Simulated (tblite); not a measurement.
## Geometry relaxation, with input and output: C5H7 (charge −1)

- system: C5H7, charge −1
- method: GFN2-xTB geometry optimisation, gas phase (tblite 0.8.0)

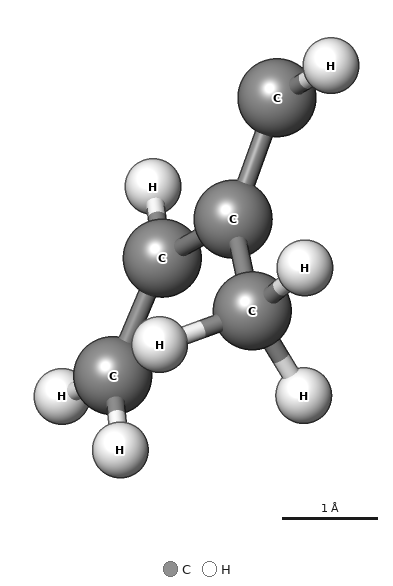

**Figure 1.** The input geometry (ball-and-stick view, seen at a tilt).

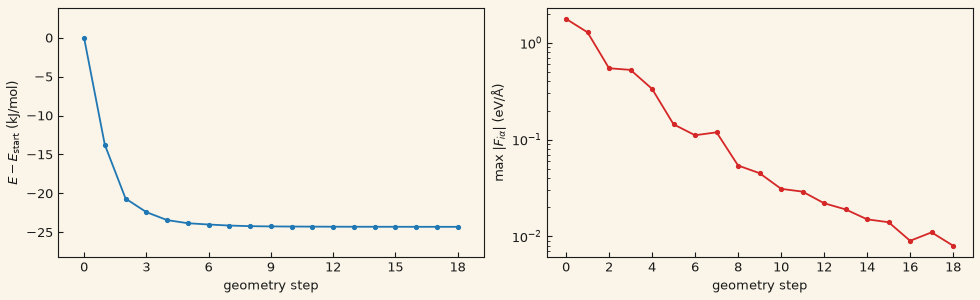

**Figure 2.** Progress of the relaxation, step by step (steps are counted from 0).

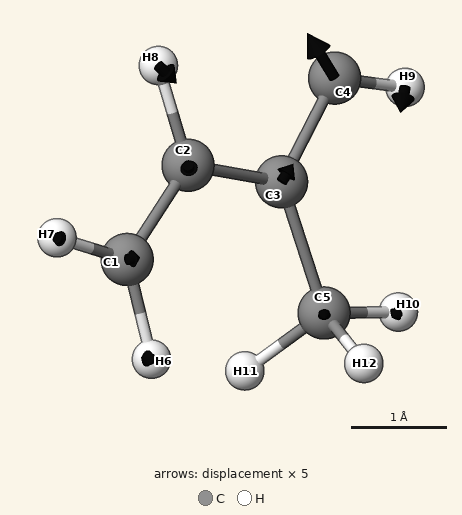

**Figure 3.** The starting structure with the displacements as black arrows, magnified 5 times (ball-and-stick view, seen at a tilt). The two geometries are laid on each other by the best rigid fit. Over 18 geometry steps the energy falls by 24.3 kJ/mol. The largest force component goes from 1.8 to 0.008 eV/Å. The largest move after the best rigid fit is that of C4, 0.11 Å. By element the largest moves are C 0.11 Å, H 0.06 Å. Among the contacts that change: C4–H9 1.086 → 1.142 Å, C3–C5 1.498 → 1.534 Å, C2–H8 1.117 → 1.088 Å, C1–C2 1.362 → 1.343 Å. Among the angles that change: C3–C4–H9 121.5° → 109.9°, C4–C3–C5 120.6° → 126.8°, C2–C3–C5 119.6° → 115.6°. (Atoms are counted from 1 in the order of the input.)

These pictures come from the run below.

## Input
```
{"job": {"kind": "relax", "xc": "GFN2-xTB", "basis": "xTB"}, "charge": -1, "multiplicity": 1}
C      1.997900    -0.114700    -0.282900
C      0.956800     0.569400     0.267400
C     -0.435700     0.207300     0.195300
C     -1.370400     0.993600     0.797100
C     -0.847300    -0.994900    -0.598200
H      1.811800    -1.005700    -0.893200
H      3.015600     0.227800    -0.161900
H      1.206200     1.460500     0.892700
H     -2.426800     0.745100     0.765100
H     -1.942100    -1.137800    -0.601600
H     -0.383000    -1.907600    -0.212900
H     -0.521500    -0.901600    -1.656400
```

The first line tells a small driver script what to run in tblite; the rest is the geometry in Å.

Launched with:
```bash
OMP_NUM_THREADS=1 python <driver script> task.json out
```

## The program's output
```
step      E/eV     max force
  0    -389.13823    2.621
  1    -389.28081    1.615
  2    -389.35244    0.583
  3    -389.37049    0.534
  4    -389.38112    0.342
  5    -389.38530    0.145
  6    -389.38701    0.112
  7    -389.38839    0.126
  8    -389.38922    0.064
  9    -389.38955    0.055
 10    -389.38971    0.036
 11    -389.38983    0.033
 12    -389.38993    0.023
 13    -389.38999    0.022
 14    -389.39002    0.017
 15    -389.39005    0.015
 16    -389.39007    0.013
 17    -389.39009    0.012
 18    -389.39010    0.009
```

## Trajectory as extended XYZ (Å, eV, eV/Å), 19 frames, from step=0 to step=18
```
12
Properties=species:S:1:pos:R:3:forces:R:3 step=0 energy=-389.13823
C     1.9979   -0.1147   -0.2829   -1.0200   0.2160   0.1270
C     0.9568    0.5694    0.2674    0.3860  -0.2870   0.1100
C    -0.4357    0.2073    0.1953   -0.8880   0.8100   0.4110
C    -1.3704    0.9936    0.7971    1.7730   1.6510   1.0010
C    -0.8473   -0.9949   -0.5982    0.2670  -0.8530  -1.0420
H     1.8118   -1.0057   -0.8932    0.3390   0.4240   0.2720
H     3.0156    0.2278   -0.1619    0.0700  -0.1490  -0.1000
H     1.2062    1.4605    0.8927   -0.3460  -0.6360  -0.5290
H    -2.4268    0.7451    0.7651   -0.7900  -0.9110  -0.5310
H    -1.9421   -1.1378   -0.6016    0.3830   0.1100   0.0820
H    -0.3830   -1.9076   -0.2129   -0.0200  -0.2650   0.0250
H    -0.5215   -0.9016   -1.6564   -0.1540  -0.1110   0.1740
12
Properties=species:S:1:pos:R:3:forces:R:3 step=1 energy=-389.28081
C     1.9833   -0.1116   -0.2810    0.0670   0.0270  -0.0840
C     0.9623    0.5653    0.2689   -0.5860  -0.0770   0.2620
C    -0.4484    0.2189    0.2011    0.0110   0.1330  -0.1190
C    -1.3451    1.0172    0.8114    0.2280   1.2860   0.9500
C    -0.8435   -1.0071   -0.6131    0.0820  -0.2170  -0.2040
H     1.8166   -0.9996   -0.8893    0.2160   0.2550   0.1650
H     3.0166    0.2257   -0.1633   -0.2440  -0.2100  -0.1030
H     1.2013    1.4514    0.8851   -0.2240  -0.4020  -0.3500
H    -2.4381    0.7321    0.7576    0.1570  -0.4740  -0.3740
H    -1.9367   -1.1362   -0.6004    0.2810   0.0240   0.0090
H    -0.3832   -1.9114   -0.2125    0.0270  -0.2650   0.0170
H    -0.5237   -0.9032   -1.6539   -0.0150  -0.0800  -0.1680
12
Properties=species:S:1:pos:R:3:forces:R:3 step=2 energy=-389.35244
C     1.9789   -0.1098   -0.2821   -0.0980   0.2450   0.1230
C     0.9518    0.5620    0.2753   -0.1930  -0.4090  -0.1360
C    -0.4532    0.2264    0.2009   -0.2160   0.2750   0.0830
C    -1.3301    1.0545    0.8377   -0.0470   0.1380   0.2120
C    -0.8402   -1.0166   -0.6234    0.0320   0.2790   0.3800
H     1.8232   -0.9916   -0.8842    0.1100  -0.0110  -0.0130
H     3.0117    0.2203   -0.1661   -0.1850  -0.1120  -0.0440
H     1.1944    1.4390    0.8745   -0.1460  -0.0400  -0.0650
H    -2.4392    0.7166    0.7464    0.5470  -0.0960  -0.1770
H    -1.9284   -1.1351   -0.5998    0.0940  -0.0480  -0.0370
H    -0.3828   -1.9186   -0.2120    0.0340  -0.1590  -0.0190
H    -0.5249   -0.9055   -1.6566    0.0670  -0.0640  -0.3060
12
Properties=species:S:1:pos:R:3:forces:R:3 step=3 energy=-389.37049
C     1.9751   -0.1049   -0.2801    0.0500  -0.0900  -0.1000
C     0.9468    0.5540    0.2744   -0.2550  -0.0270   0.0640
C    -0.4590    0.2337    0.2028   -0.0870   0.1250   0.0470
C    -1.3255    1.0667    0.8481   -0.1690  -0.0830   0.0540
C    -0.8386   -1.0149   -0.6204    0.0610   0.2810   0.2240
H     1.8269   -0.9896   -0.8830    0.0860   0.0010  -0.0050
H     3.0076    0.2171   -0.1676   -0.1200  -0.0290   0.0060
H     1.1901    1.4350    0.8705   -0.1460  -0.0490  -0.0540
H    -2.4311    0.7106    0.7404    0.5260   0.0230  -0.0910
H    -1.9246   -1.1355   -0.6001    0.0160  -0.0630  -0.0340
H    -0.3821   -1.9232   -0.2122    0.0130  -0.0300  -0.0300
H    -0.5242   -0.9073   -1.6621    0.0250  -0.0590  -0.0810
12
Properties=species:S:1:pos:R:3:forces:R:3 step=4 energy=-389.38112
C     1.9730   -0.1046   -0.2813   -0.1360  -0.0300  -0.0190
C     0.9394    0.5496    0.2757    0.0310  -0.0010  -0.0060
C    -0.4647    0.2407    0.2052    0.0770  -0.0390  -0.0160
C    -1.3247    1.0728    0.8553   -0.1930  -0.0910   0.0240
C    -0.8362   -1.0093   -0.6158    0.0160   0.1240   0.0260
H     1.8310   -0.9881   -0.8821    0.0470  -0.0840  -0.0620
H     3.0033    0.2148   -0.1682   -0.0510   0.0310   0.0380
H     1.1844    1.4311    0.8667   -0.1180   0.0080   0.0000
H    -2.4171    0.7071    0.7350    0.3350   0.0600  -0.0380
H    -1.9220   -1.1370   -0.6009    0.0040  -0.0510  -0.0240
H    -0.3816   -1.9262   -0.2129   -0.0080   0.1080  -0.0320
H    -0.5235   -0.9095   -1.6661   -0.0040  -0.0330   0.1080
12
Properties=species:S:1:pos:R:3:forces:R:3 step=5 energy=-389.38530
C     1.9692   -0.1045   -0.2818    0.0220  -0.1030  -0.0770
C     0.9376    0.5472    0.2756   -0.0340   0.1000   0.0500
C    -0.4657    0.2429    0.2060    0.0450  -0.0070   0.0280
C    -1.3279    1.0732    0.8585    0.0530  -0.0770  -0.0080
C    -0.8350   -1.0047   -0.6132   -0.0310  -0.0070  -0.0570
H     1.8334   -0.9892   -0.8831    0.0230  -0.0730  -0.0530
H     3.0006    0.2145   -0.1677   -0.0720   0.0340   0.0410
H     1.1800    1.4300    0.8654   -0.0910   0.0180   0.0120
H    -2.4053    0.7069    0.7321    0.0860   0.0080  -0.0380
H    -1.9209   -1.1385   -0.6017    0.0080  -0.0310  -0.0140
H    -0.3815   -1.9254   -0.2138   -0.0070   0.1440  -0.0170
H    -0.5233   -0.9110   -1.6657   -0.0040  -0.0040   0.1330
12
Properties=species:S:1:pos:R:3:forces:R:3 step=6 energy=-389.38701
C     1.9684   -0.1059   -0.2830   -0.0450  -0.0370  -0.0220
C     0.9365    0.5478    0.2762    0.0490   0.0140  -0.0160
C    -0.4654    0.2437    0.2068    0.0410  -0.0400  -0.0010
C    -1.3280    1.0716    0.8591    0.1070  -0.0020   0.0290
C    -0.8352   -1.0030   -0.6129   -0.0360  -0.0230  -0.0400
H     1.8345   -0.9910   -0.8844    0.0140  -0.0620  -0.0450
H     2.9984    0.2149   -0.1669   -0.0520   0.0310   0.0340
H     1.1771    1.4301    0.8653   -0.0650   0.0360   0.0250
H    -2.3998    0.7071    0.7306   -0.0220  -0.0210  -0.0410
H    -1.9204   -1.1395   -0.6022   -0.0080  -0.0200  -0.0100
H    -0.3816   -1.9227   -0.2143    0.0090   0.1110   0.0060
H    -0.5232   -0.9115   -1.6636    0.0090   0.0140   0.0790
12
Properties=species:S:1:pos:R:3:forces:R:3 step=7 energy=-389.38839
C     1.9668   -0.1076   -0.2843   -0.0190  -0.0090  -0.0040
C     0.9367    0.5483    0.2761    0.0340  -0.0310  -0.0350
C    -0.4641    0.2432    0.2072    0.0120  -0.0290  -0.0060
C    -1.3263    1.0705    0.8603    0.1190   0.0220   0.0360
C    -0.8361   -1.0020   -0.6132   -0.0300  -0.0050   0.0050
H     1.8357   -0.9936   -0.8863    0.0050  -0.0340  -0.0240
H     2.9957    0.2159   -0.1656   -0.0390   0.0170   0.0200
H     1.1736    1.4310    0.8658   -0.0380   0.0290   0.0180
H    -2.3959    0.7068    0.7286   -0.0670  -0.0280  -0.0340
H    -1.9203   -1.1408   -0.6029   -0.0290  -0.0110  -0.0060
H    -0.3814   -1.9185   -0.2146    0.0290   0.0480   0.0340
H    -0.5229   -0.9116   -1.6606    0.0230   0.0300  -0.0040
12
Properties=species:S:1:pos:R:3:forces:R:3 step=8 energy=-389.38922
C     1.9656   -0.1092   -0.2855   -0.0030   0.0050   0.0040
C     0.9370    0.5482    0.2757    0.0180  -0.0440  -0.0330
C    -0.4631    0.2425    0.2074   -0.0030  -0.0170  -0.0100
C    -1.3231    1.0702    0.8620    0.0540   0.0160   0.0300
C    -0.8372   -1.0013   -0.6132   -0.0150   0.0100   0.0210
H     1.8366   -0.9959   -0.8880    0.0000  -0.0080  -0.0050
H     2.9930    0.2168   -0.1643   -0.0140   0.0080   0.0090
H     1.1703    1.4320    0.8663   -0.0180   0.0040  -0.0010
H    -2.3940    0.7061    0.7265   -0.0450  -0.0090  -0.0160
H    -1.9208   -1.1419   -0.6034   -0.0380  -0.0040  -0.0030
H    -0.3806   -1.9148   -0.2141    0.0380   0.0030   0.0490
H    -0.5222   -0.9111   -1.6587    0.0250   0.0360  -0.0460
12
Properties=species:S:1:pos:R:3:forces:R:3 step=9 energy=-389.38955
C     1.9651   -0.1100   -0.2861    0.0110   0.0010   0.0010
C     0.9372    0.5476    0.2751   -0.0020  -0.0290  -0.0150
C    -0.4626    0.2419    0.2073   -0.0090  -0.0030  -0.0050
C    -1.3209    1.0704    0.8634    0.0020  -0.0020   0.0160
C    -0.8379   -1.0008   -0.6130   -0.0040   0.0040   0.0080
H     1.8371   -0.9971   -0.8888   -0.0010   0.0020   0.0020
H     2.9915    0.2173   -0.1636    0.0040   0.0050   0.0030
H     1.1684    1.4323    0.8664   -0.0090  -0.0160  -0.0150
H    -2.3937    0.7056    0.7252   -0.0120   0.0100  -0.0010
H    -1.9216   -1.1424   -0.6037   -0.0260   0.0000  -0.0020
H    -0.3797   -1.9131   -0.2130    0.0310  -0.0030   0.0450
H    -0.5215   -0.9103   -1.6586    0.0160   0.0320  -0.0350
12
Properties=species:S:1:pos:R:3:forces:R:3 step=10 energy=-389.38971
C     1.9651   -0.1104   -0.2864    0.0120  -0.0030  -0.0020
C     0.9372    0.5469    0.2746   -0.0110  -0.0140  -0.0030
C    -0.4626    0.2416    0.2072   -0.0110   0.0020  -0.0020
C    -1.3199    1.0705    0.8643   -0.0240  -0.0130   0.0060
C    -0.8383   -1.0005   -0.6129    0.0020  -0.0050  -0.0070
H     1.8374   -0.9976   -0.8892    0.0010   0.0040   0.0030
H     2.9909    0.2177   -0.1632    0.0130   0.0040   0.0000
H     1.1673    1.4321    0.8661   -0.0040  -0.0240  -0.0200
H    -2.3937    0.7056    0.7246    0.0070   0.0190   0.0060
H    -1.9224   -1.1427   -0.6039   -0.0080   0.0000  -0.0030
H    -0.3787   -1.9123   -0.2117    0.0180   0.0060   0.0310
H    -0.5209   -0.9093   -1.6590    0.0060   0.0240  -0.0100
12
Properties=species:S:1:pos:R:3:forces:R:3 step=11 energy=-389.38983
C     1.9653   -0.1107   -0.2866    0.0080  -0.0040  -0.0030
C     0.9371    0.5461    0.2742   -0.0150  -0.0040   0.0040
C    -0.4629    0.2414    0.2071   -0.0120   0.0020  -0.0010
C    -1.3196    1.0703    0.8651   -0.0290  -0.0150   0.0010
C    -0.8385   -1.0005   -0.6130    0.0040  -0.0090  -0.0140
H     1.8375   -0.9978   -0.8893    0.0050   0.0020   0.0020
H     2.9908    0.2180   -0.1629    0.0140   0.0020  -0.0020
H     1.1666    1.4315    0.8655    0.0000  -0.0230  -0.0180
H    -2.3938    0.7060    0.7244    0.0110   0.0200   0.0090
H    -1.9231   -1.1429   -0.6041    0.0100  -0.0020  -0.0040
H    -0.3776   -1.9116   -0.2101    0.0060   0.0170   0.0150
H    -0.5204   -0.9082   -1.6595   -0.0020   0.0130   0.0110
12
Properties=species:S:1:pos:R:3:forces:R:3 step=12 energy=-389.38993
C     1.9656   -0.1110   -0.2868    0.0020  -0.0030  -0.0010
C     0.9368    0.5452    0.2738   -0.0120  -0.0010   0.0050
C    -0.4633    0.2412    0.2070   -0.0110   0.0000  -0.0010
C    -1.3198    1.0698    0.8657   -0.0180  -0.0090  -0.0010
C    -0.8387   -1.0007   -0.6133    0.0040  -0.0050  -0.0110
H     1.8377   -0.9980   -0.8895    0.0090  -0.0010   0.0000
H     2.9910    0.2184   -0.1627    0.0090   0.0000  -0.0030
H     1.1660    1.4306    0.8647    0.0030  -0.0140  -0.0120
H    -2.3938    0.7067    0.7243    0.0030   0.0150   0.0090
H    -1.9235   -1.1430   -0.6043    0.0210  -0.0050  -0.0060
H    -0.3766   -1.9107   -0.2085   -0.0040   0.0210  -0.0010
H    -0.5200   -0.9069   -1.6598   -0.0060   0.0020   0.0220
12
Properties=species:S:1:pos:R:3:forces:R:3 step=13 energy=-389.38999
C     1.9658   -0.1112   -0.2869   -0.0030  -0.0020   0.0000
C     0.9364    0.5445    0.2735   -0.0060  -0.0010   0.0020
C    -0.4638    0.2411    0.2068   -0.0080  -0.0010  -0.0010
C    -1.3202    1.0693    0.8661   -0.0040  -0.0010   0.0000
C    -0.8387   -1.0008   -0.6136    0.0030   0.0020  -0.0020
H     1.8380   -0.9982   -0.8895    0.0110  -0.0020  -0.0010
H     2.9913    0.2185   -0.1627    0.0020  -0.0020  -0.0030
H     1.1656    1.4298    0.8640    0.0040  -0.0050  -0.0040
H    -2.3938    0.7074    0.7245   -0.0080   0.0080   0.0080
H    -1.9235   -1.1433   -0.6046    0.0190  -0.0090  -0.0070
H    -0.3760   -1.9097   -0.2075   -0.0050   0.0160  -0.0080
H    -0.5198   -0.9060   -1.6597   -0.0040  -0.0040   0.0170
12
Properties=species:S:1:pos:R:3:forces:R:3 step=14 energy=-389.39002
C     1.9659   -0.1113   -0.2869   -0.0050  -0.0010   0.0010
C     0.9361    0.5441    0.2734   -0.0010  -0.0030  -0.0010
C    -0.4642    0.2410    0.2068   -0.0040   0.0010   0.0000
C    -1.3205    1.0690    0.8663    0.0040   0.0050   0.0020
C    -0.8387   -1.0008   -0.6137    0.0010   0.0070   0.0050
H     1.8384   -0.9983   -0.8896    0.0110  -0.0030  -0.0020
H     2.9914    0.2186   -0.1627   -0.0040  -0.0030  -0.0030
H     1.1655    1.4293    0.8635    0.0040   0.0010   0.0010
H    -2.3940    0.7079    0.7247   -0.0150   0.0040   0.0060
H    -1.9231   -1.1436   -0.6049    0.0090  -0.0100  -0.0070
H    -0.3757   -1.9089   -0.2070   -0.0010   0.0070  -0.0080
H    -0.5197   -0.9056   -1.6594    0.0000  -0.0050   0.0060
12
Properties=species:S:1:pos:R:3:forces:R:3 step=15 energy=-389.39005
C     1.9658   -0.1114   -0.2869   -0.0040  -0.0020   0.0000
C     0.9358    0.5438    0.2733    0.0030  -0.0020  -0.0020
C    -0.4645    0.2410    0.2067   -0.0010   0.0030   0.0020
C    -1.3206    1.0689    0.8665    0.0040   0.0080   0.0030
C    -0.8387   -1.0006   -0.6137    0.0000   0.0080   0.0070
H     1.8389   -0.9985   -0.8897    0.0090  -0.0040  -0.0020
H     2.9914    0.2186   -0.1628   -0.0070  -0.0020  -0.0020
H     1.1655    1.4290    0.8632    0.0040   0.0030   0.0030
H    -2.3943    0.7084    0.7250   -0.0140   0.0020   0.0050
H    -1.9227   -1.1440   -0.6052   -0.0010  -0.0100  -0.0060
H    -0.3755   -1.9083   -0.2069    0.0030  -0.0010  -0.0050
H    -0.5197   -0.9054   -1.6590    0.0040  -0.0040  -0.0040
12
Properties=species:S:1:pos:R:3:forces:R:3 step=16 energy=-389.39007
C     1.9657   -0.1116   -0.2870   -0.0030  -0.0030  -0.0010
C     0.9356    0.5435    0.2733    0.0040   0.0000  -0.0020
C    -0.4648    0.2411    0.2068    0.0010   0.0060   0.0040
C    -1.3208    1.0690    0.8667    0.0000   0.0080   0.0030
C    -0.8386   -1.0003   -0.6136   -0.0010   0.0040   0.0040
H     1.8395   -0.9987   -0.8898    0.0060  -0.0040  -0.0020
H     2.9913    0.2185   -0.1629   -0.0080  -0.0010  -0.0010
H     1.1656    1.4287    0.8630    0.0030   0.0040   0.0040
H    -2.3948    0.7088    0.7254   -0.0080   0.0020   0.0050
H    -1.9223   -1.1445   -0.6056   -0.0090  -0.0080  -0.0040
H    -0.3753   -1.9077   -0.2069    0.0070  -0.0070  -0.0010
H    -0.5196   -0.9054   -1.6587    0.0070  -0.0020  -0.0090
12
Properties=species:S:1:pos:R:3:forces:R:3 step=17 energy=-389.39009
C     1.9655   -0.1118   -0.2870   -0.0010  -0.0030  -0.0020
C     0.9354    0.5433    0.2732    0.0030   0.0030   0.0000
C    -0.4651    0.2413    0.2069    0.0010   0.0060   0.0040
C    -1.3209    1.0693    0.8670   -0.0040   0.0060   0.0020
C    -0.8386   -1.0000   -0.6135   -0.0020  -0.0020  -0.0010
H     1.8402   -0.9990   -0.8900    0.0020  -0.0050  -0.0020
H     2.9911    0.2185   -0.1630   -0.0060   0.0010   0.0010
H     1.1658    1.4285    0.8628    0.0030   0.0030   0.0030
H    -2.3955    0.7093    0.7258    0.0000   0.0030   0.0050
H    -1.9221   -1.1452   -0.6061   -0.0110  -0.0050  -0.0020
H    -0.3750   -1.9072   -0.2069    0.0080  -0.0080   0.0010
H    -0.5193   -0.9054   -1.6586    0.0070   0.0010  -0.0090
12
Properties=species:S:1:pos:R:3:forces:R:3 step=18 energy=-389.39010
C     1.9654   -0.1121   -0.2871   -0.0010  -0.0030  -0.0020
C     0.9353    0.5431    0.2731    0.0000   0.0050   0.0010
C    -0.4654    0.2415    0.2070   -0.0010   0.0040   0.0030
C    -1.3211    1.0696    0.8672   -0.0060   0.0030   0.0000
C    -0.8386   -0.9998   -0.6135   -0.0010  -0.0070  -0.0050
H     1.8409   -0.9993   -0.8901   -0.0020  -0.0040  -0.0010
H     2.9907    0.2184   -0.1631   -0.0030   0.0020   0.0020
H     1.1659    1.4284    0.8628    0.0030   0.0020   0.0020
H    -2.3960    0.7099    0.7263    0.0070   0.0040   0.0040
H    -1.9221   -1.1459   -0.6065   -0.0080  -0.0020   0.0000
H    -0.3746   -1.9069   -0.2069    0.0060  -0.0060   0.0010
H    -0.5190   -0.9053   -1.6586    0.0060   0.0020  -0.0050
```

## Key numbers

| quantity | value |
| --- | --- |
| outcome | converged |
| total energy | −389.3901 eV |
| hardware | 1 CPU thread, shared host |
| peak memory | 0.36 GiB |

Timing: the GFN2-xTB geometry optimisation behind this (12 atoms in its input) needed 0.05 s of wall time on one thread of Arm Neoverse V2. The machine was shared with other jobs, which can slow a run.
